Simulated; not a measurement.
Run report: Ru, single-point calculation

- system: Ru (2 atoms in the cell)
- method: DFT, r2SCAN, plane waves, PAW, spin-polarised

Figures and captions count atoms from 1; the log counts them from 0 in places.

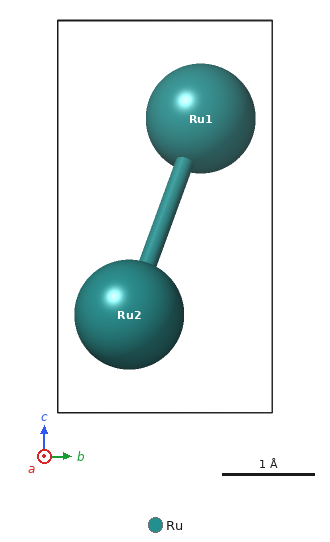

The structure (ball-and-stick view of the cell of the calculation, along the a axis; atoms are numbered from 1 in the order of the input). An atom can appear more than once, as a periodic image. Near neighbours in the periodic cell (some may lie outside the picture): Ru has 12 Ru at 2.65 to 2.70 Å.

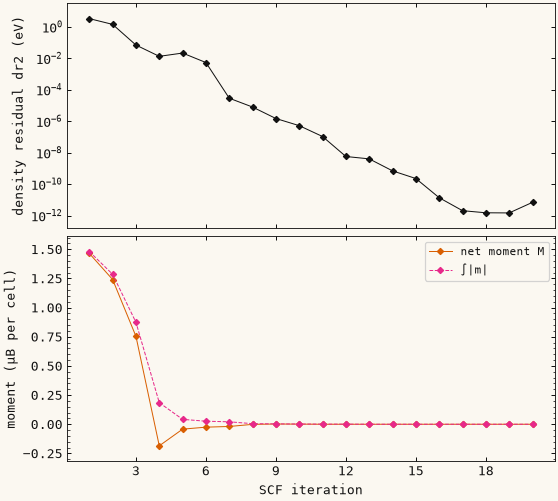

Convergence of the self-consistent field: density residual dr2 and magnetic moment against the SCF iteration. The residual comes down, with one marked jump up, by a factor of about 5, at step 20. The net moment goes from 1.5 to 0.0 μB per cell, and ∫|m| falls to zero.

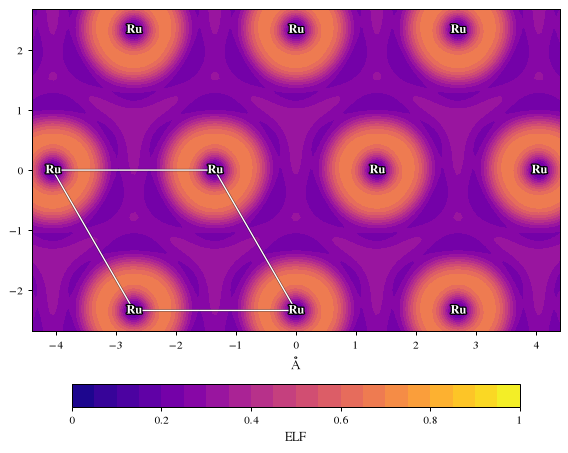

Electron localisation function on the (001) plane of the conventional cell. Ru–Ru (2.70 Å): the ELF is about 0.30 at the midpoint; no localised pair between them. The strong features right at Ru lie inside the PAW spheres (semicore, d or f shells) and say nothing about bonding. The fields are those of the smooth PAW valence density.

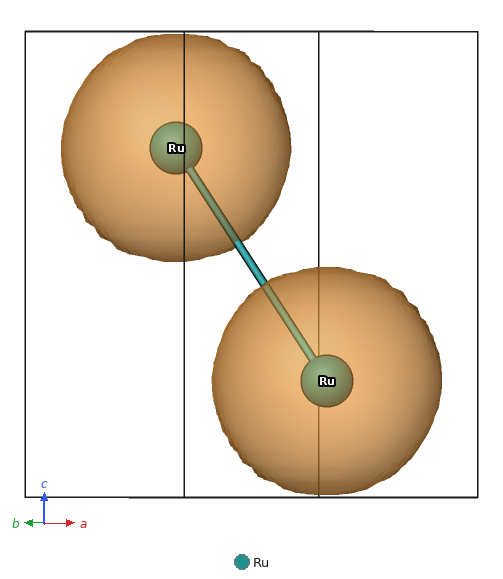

Isosurface of the valence pseudo-density at 0.6 e/Å³ (orange), seen at an oblique angle. Sticks mark near contacts. The outline is the cell set on symmetry axes. At this value the density breaks into separate islands; it holds about 80 % of the electrons treated as valence (semicore included). It is pinched off along the Ru–Ru (2.65 Å) and Ru–Ru (2.70 Å) contacts. On the grid the lowest density along these lines, outside the cores, is 0.43 e/Å³ (Ru–Ru, 2.65 Å) and 0.39 e/Å³ (Ru–Ru, 2.70 Å).

The input and output of the run follow.

## The input
```yaml
crystal:
  lattice:
    - [2.699999027064, 2.886752624992e-11, 0.0]
    - [-1.349999513557, 2.338267747617, 0.0]
    - [0.0, 0.0, 4.2767984589]
  atoms:
    - { symbol: Ru, position: [0.3333333333333, 0.6666666666667, 0.75], spin: 2.0 }
    - { symbol: Ru, position: [0.6666666666667, 0.3333333333333, 0.25], spin: 1.0 }
basis:
  ecutwfc: 500
  ecutrho_ratio: 4
kpoints:
  mp_grid: { grid: [14, 14, 8] }
hamiltonian:
  xc: r2scan
scf:
  occupations: { method: gaussian, width: 0.05 }
output:
  forces: true
  stress: true
  write_density: true
  write_potential: true
  elf: true
  volumetric_format: npy
magnetization:
  spin_polarized: true
```

Command:
```bash
dft run input.yaml --threads 4 --pin off --max-ram 9216MiB --backend cpu --events-out ev --progress --plain --runs-dir out
```

## What the program printed
```
Engine: dft, aarch64-unknown-linux-gnu
Pseudopotentials: kind: paw
Pseudopotential: Ru, paw, valence charge 16, recommended cutoff 500 eV (meta_gga), Ru.paw
Functional definition: r2SCAN
  parameter k0 = 0.174
  parameter k1 = 0.065
  parameter a1 = 4.9479
  exchange = r2scan_x(k0 = k0, k1 = k1, a1 = a1)
  correlation = r2scan_c
Crystal: 2 atoms, lattice volume = 27.001 Å³
Basis set: ecut = 500 eV, 687 PW (Γ), exchange–correlation on 80×80×128 points (64 copies of the dense FFT grid, shifted against one another)
Bands: 22, of which v1, the nominal top of the filled ones, is band 16 counted from 1 (15 counted from 0)
Symmetry: 12 space group operations
Space group: P-6m2 (ITA 187), of the structure as read, at distance tolerance 3.0e-5 Å
Magnetic group: BNS 187.209 (UNI 1439), of the structure as read, at distance tolerance 3.0e-5 Å
k-points: 120 of 1568 (time reversal used)
Non-local potential: Ru, projectors of the file, l = 0: 3, l = 1: 2, l = 2: 2, l = 3: 1
PAW form: soft (Blöchl's): semilocal exchange-correlation on the pseudo side does not see the compensation charge
PAW frozen core: Ru, regenerated for the run's functional (the file was generated under x = pbe(κ = 0.804, μ = 0.2195149727645171), c = pbe(β = 0.06672455060314922))
PAW one-centre angular grid: Ru, 590 points (default); XC on 160 Gauss nodes
Initial density: superposition of atomic densities (chi_scale 0.1, normalization cell)
Starting moments: Σ|m| = 3 μB on 2 of 2 sites
Initial wavefunctions: pseudopotential atomic-orbital guess
Functional: x = r2scan, c = r2scan; τ floored in thin density (d = 2e-4 eV/Å³)
SCF iter   1: F=—  HF=-11782.071295 eV  |F-HF|=—  |Δ(HF+E_count)|=         —  Δρ=8.22e-2 (↑8.22e-2 ↓4.67e-2)  dr2=3.33e0  dr2_τ=5.73e-2  dr2_m=3.23e-1  M=1.465 μB ∫|m|=1.481 μB  β_m=0.59  ethr=3.10e-3  ⟨swp⟩=5.2  Hψ=22396  notcnv=0
Mixer restart at iter 1: flushing history
preconditioner: auto → none  [metal: Δε(μ)=0.021 eV  Ē_g=9.925 eV  σ=0.050 eV  W_gap=0.22  n_scr=8 (ndim 8)  ℏωp=28.6 eV  f_vac=0.000  D(μ)=1.41/eV (n_scr^D=22)  sad-step TF]
SCF iter   2: F=—  HF=-11781.014166 eV  |F-HF|=—  |Δ(HF+E_count)|=    1.06e0  Δρ=5.12e-2 (↑5.12e-2 ↓3.06e-2)  dr2=1.43e0  dr2_τ=1.47e-2  dr2_m=1.02e-1  M=1.241 μB ∫|m|=1.286 μB  β_m=1.00  ethr=3.10e-3  ⟨swp⟩=2.4  Hψ=9265  notcnv=0  defer=349  κ⁻¹=1.0e0(r=1)
SCF iter   3: F=—  HF=-11781.021427 eV  |F-HF|=—  |Δ(HF+E_count)|=   7.26e-3  Δρ=1.38e-2 (↑1.38e-2 ↓8.91e-3)  dr2=6.94e-2  dr2_τ=1.94e-3  dr2_m=8.73e-3  M=0.754 μB ∫|m|=0.874 μB  β_m=1.00  ethr=3.10e-3  ⟨swp⟩=2.2  Hψ=9100  notcnv=0  defer=349  κ⁻¹=5.0e-2(r=2)
SCF iter   4: F=—  HF=-11781.769757 eV  |F-HF|=—  |Δ(HF+E_count)|=         —  Δρ=3.41e-2 (↑3.41e-2 ↓3.34e-2)  dr2=1.33e-2  dr2_τ=3.12e-2  dr2_m=2.74e-1  M=-0.185 μB ∫|m|=0.185 μB  β_m=1.00  ethr=2.17e-4  ⟨swp⟩=2.5  Hψ=9762  notcnv=0  defer=370
Mixer restart at iter 4: flushing history
SCF iter   5: F=—  HF=-11781.406052 eV  |F-HF|=—  |Δ(HF+E_count)|=   3.64e-1  Δρ=5.01e-3 (↑5.01e-3 ↓4.02e-3)  dr2=2.15e-2  dr2_τ=6.10e-4  dr2_m=2.75e-3  M=-0.042 μB ∫|m|=0.042 μB  β_m=0.39  ethr=1.56e-4  ⟨swp⟩=2.2  Hψ=10643  notcnv=0  defer=333
SCF iter   6: F=—  HF=-11781.404740 eV  |F-HF|=—  |Δ(HF+E_count)|=   1.31e-3  Δρ=3.15e-3 (↑2.69e-3 ↓3.15e-3)  dr2=5.36e-3  dr2_τ=3.38e-4  dr2_m=1.58e-3  M=-0.025 μB ∫|m|=0.026 μB  β_m=0.38  ethr=6.71e-5  ⟨swp⟩=2.1  Hψ=8043  notcnv=0  defer=338  κ⁻¹=1.0e0(r=1)
SCF iter   7: F=—  HF=-11781.404539 eV  |F-HF|=—  |Δ(HF+E_count)|=   2.01e-4  Δρ=2.06e-3 (↑2.04e-3 ↓2.06e-3)  dr2=2.89e-5  dr2_τ=8.43e-6  dr2_m=1.02e-3  M=-0.019 μB ∫|m|=0.021 μB  β_m=0.30  ethr=1.67e-5  ⟨swp⟩=1.7  Hψ=5750  notcnv=0  defer=337  κ⁻¹=3.8e-3(r=2)
SCF iter   8: F=—  HF=-11781.404998 eV  |F-HF|=—  |Δ(HF+E_count)|=   4.59e-4  Δρ=4.10e-4 (↑3.99e-4 ↓4.10e-4)  dr2=7.93e-6  dr2_τ=1.23e-6  dr2_m=3.85e-5  M=-0.001 μB ∫|m|=0.005 μB  β_m=0.30  ethr=9.04e-8  ⟨swp⟩=2.0  Hψ=9177  notcnv=0  defer=337  κ⁻¹=9.0e-4(r=3)
SCF iter   9: F=—  HF=-11781.405010 eV  |F-HF|=—  |Δ(HF+E_count)|=   1.22e-5  Δρ=1.56e-4 (↑1.56e-4 ↓1.53e-4)  dr2=1.48e-6  dr2_τ=1.47e-7  dr2_m=5.26e-6  M=0.002 μB ∫|m|=0.003 μB  β_m=0.30  ethr=2.48e-8  ⟨swp⟩=2.0  Hψ=9141  notcnv=0  defer=337  κ⁻¹=4.2e-5(r=4)
SCF iter  10: F=—  HF=-11781.405018 eV  |F-HF|=—  |Δ(HF+E_count)|=   8.15e-6  Δρ=9.85e-5 (↑9.85e-5 ↓8.97e-5)  dr2=5.20e-7  dr2_τ=3.93e-8  dr2_m=2.00e-6  M=0.001 μB ∫|m|=0.002 μB  β_m=0.30  ethr=4.63e-9  ⟨swp⟩=2.0  Hψ=8845  notcnv=0  defer=337  κ⁻¹=1.2e-5(r=5)
SCF iter  11: F=—  HF=-11781.405024 eV  |F-HF|=—  |Δ(HF+E_count)|=   5.99e-6  Δρ=3.57e-5 (↑3.54e-5 ↓3.57e-5)  dr2=1.06e-7  dr2_τ=6.47e-9  dr2_m=2.66e-7  M=0.000 μB ∫|m|=0.001 μB  β_m=0.30  ethr=1.63e-9  ⟨swp⟩=2.0  Hψ=9146  notcnv=0  defer=337  κ⁻¹=1.1e-6(r=6)
SCF iter  12: F=—  HF=-11781.405025 eV  |F-HF|=—  |Δ(HF+E_count)|=   5.51e-7  Δρ=1.97e-5 (↑1.86e-5 ↓1.97e-5)  dr2=5.69e-9  dr2_τ=2.23e-9  dr2_m=8.80e-8  M=0.000 μB ∫|m|=0.001 μB  β_m=0.30  ethr=3.31e-10  ⟨swp⟩=2.0  Hψ=9118  notcnv=0  defer=337  κ⁻¹=3.8e-7(r=7)
SCF iter  13: F=—  HF=-11781.405025 eV  |F-HF|=—  |Δ(HF+E_count)|=   1.43e-7  Δρ=9.66e-6 (↑9.66e-6 ↓8.86e-6)  dr2=4.02e-9  dr2_τ=4.68e-10  dr2_m=1.97e-8  M=0.000 μB ∫|m|=0.000 μB  β_m=0.30  ethr=1.78e-11  ⟨swp⟩=3.2  Hψ=12346  notcnv=0  defer=337  κ⁻¹=6.4e-8(r=8)
SCF iter  14: F=—  HF=-11781.405025 eV  |F-HF|=—  |Δ(HF+E_count)|=   4.68e-8  Δρ=3.44e-6 (↑3.44e-6 ↓3.23e-6)  dr2=6.94e-10  dr2_τ=4.92e-11  dr2_m=2.41e-9  M=0.000 μB ∫|m|=0.000 μB  β_m=0.47  ethr=1.26e-11  ⟨swp⟩=2.4  Hψ=10070  notcnv=0  defer=337  κ⁻¹=2.0e-7(r=8)
SCF iter  15: F=—  HF=-11781.405025 eV  |F-HF|=—  |Δ(HF+E_count)|=   6.47e-9  Δρ=1.37e-6 (↑1.33e-6 ↓1.37e-6)  dr2=2.26e-10  dr2_τ=2.51e-11  dr2_m=3.61e-10  M=0.000 μB ∫|m|=0.000 μB  β_m=1.00  ethr=2.17e-12  ⟨swp⟩=2.0  Hψ=9154  notcnv=0  defer=337  κ⁻¹=3.1e-7(r=8)
SCF iter  16: F=—  HF=-11781.405025 eV  |F-HF|=—  |Δ(HF+E_count)|=  4.86e-10  Δρ=4.12e-7 (↑2.93e-7 ↓4.12e-7)  dr2=1.36e-11  dr2_τ=2.94e-12  dr2_m=2.61e-11  M=0.000 μB ∫|m|=0.000 μB  β_m=1.00  ethr=1.00e-12  ⟨swp⟩=2.0  Hψ=9141  notcnv=0  defer=337  κ⁻¹=1.1e-6(r=8)
SCF iter  17: F=—  HF=-11781.405025 eV  |F-HF|=—  |Δ(HF+E_count)|=  4.29e-10  Δρ=8.30e-7 (↑7.79e-7 ↓8.30e-7)  dr2=2.04e-12  dr2_τ=1.80e-11  dr2_m=1.59e-10  M=0.000 μB ∫|m|=0.000 μB  β_m=1.00  ethr=1.00e-12  ⟨swp⟩=7.8  Hψ=26935  notcnv=0  κ⁻¹=9.0e-7(r=8)
SCF iter  18: F=—  HF=-11781.405025 eV  |F-HF|=—  |Δ(HF+E_count)|=  2.18e-10  Δρ=5.72e-7 (↑5.72e-7 ↓5.34e-7)  dr2=1.50e-12  dr2_τ=8.50e-12  dr2_m=7.48e-11  M=0.000 μB ∫|m|=0.000 μB  β_m=1.00  ethr=1.00e-12  ⟨swp⟩=5.0  Hψ=19646  notcnv=0  κ⁻¹=5.6e-7(r=8)
SCF iter  19: F=—  HF=-11781.405025 eV  |F-HF|=—  |Δ(HF+E_count)|=  5.46e-12  Δρ=5.72e-7 (↑5.72e-7 ↓5.34e-7)  dr2=1.47e-12  dr2_τ=8.49e-12  dr2_m=7.47e-11  M=0.000 μB ∫|m|=0.000 μB  β_m=1.00  ethr=1.00e-12  ⟨swp⟩=2.0  Hψ=10088  notcnv=0  κ⁻¹=7.4e-11(r=8)
SCF iter  20: F=-11781.405025 eV  HF=-11781.405025 eV  |F-HF|=5.46e-12  |Δ(HF+E_count)|=  1.62e-10  Δρ=1.60e-7 (↑1.10e-7 ↓1.60e-7)  dr2=6.93e-12  dr2_τ=5.28e-13  dr2_m=3.79e-12  M=-0.000 μB ∫|m|=0.000 μB  ethr=1.00e-12  ⟨swp⟩=5.1  Hψ=21752  notcnv=0
SCF 1 converged in 20 iterations: F = -11781.405025 eV  dr2 = 6.93e-12
  greatest PAW one-centre occupation: 0.996 electrons in one spin orbital (limit 2), on the Ru atom at site 1 (counted from 0), in its partial waves of l = 1
WARN: the starting moments were not kept: the SCF closed with an absolute magnetisation of 1.4e-6 μB, where they sum to 3 μB in size (2 sites). That is at most 0.1 of that sum. Measured as dr2_m measures the in/out step, that magnetisation stands 5.3e-13 eV from none, at or under the dr2_threshold of 1.0e-7 eV: it is no larger than a step whose dr2_m would equal this threshold. The system may hold no moment; this SCF shows only that its start led to no more than that. To try another start: raise the starting moments (crystal.atoms[].spin, magnetization.per_species, magnetization.initial_magnetization, or on a non-collinear deck that types none of these the spinor_matrix: blocks that start its atoms; where the total moment is fixed, keep their sum and leave initial_magnetization as it is; typed ones take the place of any that the run laid by itself, positive ones on a crystal's lanthanoids without a Hubbard term where scf.initial_density.shell_occupations: [] is typed) or, if the notice of its spin-set hold's release reads "site moments contracting" or "site moments show no strong build", lengthen the hold (scf.mixing.spin_hold: { on: { confirm: 4 } }). Each may lead to a state that holds a moment. A second SCF, from the converged charge density, with the starting moments and any scf.initial_density.shell_occupations laid on it anew, would have followed, and was not run: the deck does not ask for one (magnetization.retry_lost_moments is false, the default). To let it run, set magnetization.retry_lost_moments: true and run the deck again, where that key's refused combinations let it; where memory then withholds it, that run's warning says so.
this state was not tested for a lower state beside it, because the mixer in use, unlike msr1, does not test its closes by its own steps (another_mixer; see scf.mixing.algorithm and scf.lower_state_search)
SCF converged after 20 iterations
Magnetization: -0.0000 μB (16.0000 up, 16.0000 down)
Absolute magnetization: 0.0000 μB (∫|ρ↑−ρ↓|, with the PAW one-centre terms)
Spin contamination: 0.0000 ħ² per cell (⟨S²⟩ above its minimum at these occupations)
Per-site moments (μB) at R_I (Å): [(-3.029379450306667e-7, 1.091586733549062), (-8.259592248996094e-7, 1.091586733549062)]
Free energy (F): -11781.405025 eV
Harris-Foulkes:  -11781.405025 eV  (|F-HF|=5.46e-12)
Internal energy: -11781.402134 eV  (E = F + TS)
E sigma→0 (E₀):  -11781.403580 eV
Entropy (-TS):   -0.002891 eV (-1.445 meV/atom)
Fermi energy:    23.531843 eV
--- Per-component energies (eV) ---
  E_band       = -133.466985
  E_kinetic    = 1028.598684
  E_local      = -2501.423411  (includes V_loc(G=0)·N_el)
  E_nonlocal   = 685.603271
  E_hartree    = 803.466211
  E_xc         = -368.647744
  E_vxc        = -534.090902  (∫ρ·V_xc dr)
  E_paw        = -6957.719588  (= ΣΔE_a)
  E_vpaw       = -456.671996  (= ΣTr[D̂ρ^β])
  E_aug_tail   = 0.000202  (compensation charges beyond the density's cutoff)
  E_vtau       = 37.584725  (kinetic-family band-sum trace: ∫τ·v_τ [+ j·A + Jᵃ·Aᵃ] dr)
  E_ewald      = -4470.657848
  E_core_change = -0.621911  (= ΣΔE_core)
  E_smearing   = -0.002891  (= −TS)
  E_closure    = 0.000000  (closes the sum)
  Σ components = -11781.405025   (vs F -11781.405025, Δ=0.00e0)
--- Forces (eV/Å), atoms counted from 1 ---
  atom   1  Ru    -0.00000000    -0.00000000    -0.00000000
  atom   2  Ru     0.00000000     0.00000000     0.00000000
  max |Σ_I F_I| component: 9.25e-18 eV/Å
--- Stress (GPa, compression-positive) ---
        0.762308       0.000000       0.000000
        0.000000       0.762308      -0.000000
        0.000000      -0.000000      -2.225471
  P = ⅓ Tr σ = -0.2336 GPa (-2.336 kbar)
--- Band table (eV; the first three rows and the last of 240) ---
  k-point 0 ↑: bands = ["-51.7963", "-51.5681", "-21.5443", "-20.5194", "-20.5194", "-20.3351", "-20.3351", "-20.2968", "15.1957", "17.0336", "20.8362", "20.8362", "21.0031", "21.5408", "21.5408", "22.0855", "22.0855", "24.7931", "24.7931", "24.8974", "34.4446", "38.9987"]
  k-point 1 ↑: bands = ["-51.7878", "-51.5770", "-21.4989", "-20.5124", "-20.5124", "-20.3467", "-20.3422", "-20.3422", "15.3795", "17.0951", "20.7306", "20.7306", "20.9123", "21.4344", "21.4344", "22.3348", "22.3348", "24.3021", "24.8009", "24.8009", "35.2234", "38.6386"]
  k-point 2 ↑: bands = ["-51.7634", "-51.6020", "-21.3690", "-20.4926", "-20.4926", "-20.4876", "-20.3623", "-20.3623", "15.8956", "17.2483", "20.5852", "20.5852", "20.6897", "21.1763", "21.1763", "22.8886", "22.8886", "22.9756", "24.7564", "24.7564", "37.0758", "38.2219"]
  k-point 119 ↓: bands = ["-51.5497", "-51.5497", "-21.2896", "-21.2896", "-20.9726", "-20.9726", "-20.5100", "-20.5100", "18.4759", "18.4759", "19.3284", "19.3284", "20.6773", "20.6773", "22.3514", "22.3514", "24.8832", "24.8832", "31.9478", "31.9478", "34.9587", "34.9587"]
```

## File rho_z.tsv
```
# z_ang	rho[e/angstrom^3]	rho_spin[e/angstrom^3]
# format = dft-planar-average/11
# lattice	2.699999027	0.000000000	0.000000000
# lattice	-1.349999514	2.338267748	0.000000000
# lattice	0.000000000	0.000000000	4.276798459
# sites	2
# site	44	-0.000000000	1.558845165	3.207598844
# site	44	1.349999514	0.779422583	1.069199615
0.000000	3.700023e-1	-5.642693e-8
0.133650	3.979750e-1	-7.893623e-8
0.267300	5.033313e-1	-1.174951e-7
0.400950	7.269713e-1	-1.678354e-7
0.534600	1.075685e0	-2.164209e-7
0.668250	1.491567e0	-2.708314e-7
0.801900	1.871358e0	-3.684754e-7
0.935550	2.124087e0	-5.021093e-7
1.069200	2.210449e0	-5.705523e-7
1.202850	2.124087e0	-5.021093e-7
1.336500	1.871358e0	-3.684754e-7
1.470149	1.491567e0	-2.708314e-7
1.603799	1.075685e0	-2.164209e-7
1.737449	7.269713e-1	-1.678354e-7
1.871099	5.033313e-1	-1.174951e-7
2.004749	3.979750e-1	-7.893623e-8
2.138399	3.700023e-1	-5.642693e-8
2.272049	3.979750e-1	-4.721625e-8
2.405699	5.033313e-1	-4.881826e-8
2.539349	7.269713e-1	-5.385193e-8
2.672999	1.075685e0	-5.109753e-8
2.806649	1.491567e0	-6.079100e-8
2.940299	1.871358e0	-1.442722e-7
3.073949	2.124087e0	-2.991259e-7
3.207599	2.210449e0	-3.848301e-7
3.341249	2.124087e0	-2.991259e-7
3.474899	1.871358e0	-1.442722e-7
3.608549	1.491567e0	-6.079100e-8
3.742199	1.075685e0	-5.109753e-8
3.875849	7.269713e-1	-5.385193e-8
4.009499	5.033313e-1	-4.881826e-8
4.143149	3.979750e-1	-4.721625e-8
```

## File v_z.tsv
```
# z_ang	v_es[eV]	v_tot_up[eV]	v_tot_dn[eV]
# format = dft-planar-average/11
# xc	r2scan
# density_cutoff_ev	2000
# datasets	Ru=:simpson_from_first_knot:soft:shift=0
# lattice	2.699999027	0.000000000	0.000000000
# lattice	-1.349999514	2.338267748	0.000000000
# lattice	0.000000000	0.000000000	4.276798459
# sites	2
# site	44	-0.000000000	1.558845165	3.207598844
# site	44	1.349999514	0.779422583	1.069199615
0.000000	2.169622e1	9.638936e0	9.638935e0
0.133650	2.102843e1	8.763070e0	8.763069e0
0.267300	1.869765e1	5.702485e0	5.702484e0
0.400950	1.459360e1	5.495128e-1	5.495113e-1
0.534600	9.341379e0	-5.989085e0	-5.989087e0
0.668250	3.902249e0	-1.266878e1	-1.266878e1
0.801900	-7.840694e-1	-1.818470e1	-1.818470e1
0.935550	-3.957841e0	-2.182829e1	-2.182829e1
1.069200	-5.082408e0	-2.307446e1	-2.307446e1
1.202850	-3.957841e0	-2.182829e1	-2.182829e1
1.336500	-7.840694e-1	-1.818470e1	-1.818470e1
1.470149	3.902249e0	-1.266878e1	-1.266878e1
1.603799	9.341379e0	-5.989085e0	-5.989087e0
1.737449	1.459360e1	5.495128e-1	5.495113e-1
1.871099	1.869765e1	5.702485e0	5.702484e0
2.004749	2.102843e1	8.763070e0	8.763069e0
2.138399	2.169622e1	9.638936e0	9.638935e0
2.272049	2.102843e1	8.763069e0	8.763069e0
2.405699	1.869765e1	5.702484e0	5.702484e0
2.539349	1.459360e1	5.495115e-1	5.495113e-1
2.672999	9.341378e0	-5.989087e0	-5.989087e0
2.806649	3.902248e0	-1.266878e1	-1.266878e1
2.940299	-7.840703e-1	-1.818470e1	-1.818470e1
3.073949	-3.957842e0	-2.182829e1	-2.182829e1
3.207599	-5.082409e0	-2.307446e1	-2.307446e1
3.341249	-3.957842e0	-2.182829e1	-2.182829e1
3.474899	-7.840703e-1	-1.818470e1	-1.818470e1
3.608549	3.902248e0	-1.266878e1	-1.266878e1
3.742199	9.341378e0	-5.989087e0	-5.989087e0
3.875849	1.459360e1	5.495115e-1	5.495113e-1
4.009499	1.869765e1	5.702484e0	5.702484e0
4.143149	2.102843e1	8.763069e0	8.763069e0
```

## Key numbers

- outcome: converged
- space group (tolerance 0.01 Å): P6₃/mmc (194)
- electrons treated: 32
- free energy: −11781.4050 eV
- Fermi energy: 23.532 eV
- net moment of the cell: 0.00 μB
- integrated absolute moment: 0.00 μB
- pressure: −0.23 GPa
- largest force (length of the vector): under 0.001 eV/Å
- hardware: 4 threads of Arm Neoverse V1, 112 GiB of memory available, shared host
- wall time: 22 s (CPU time 83 s)
- peak memory: 0.53 GiB

## Remarks

Settings chosen away from the usual ones: magnetization = {"spin_polarized": true}. The program warns: some starting moments were not kept; the state was not tested for a lower one.
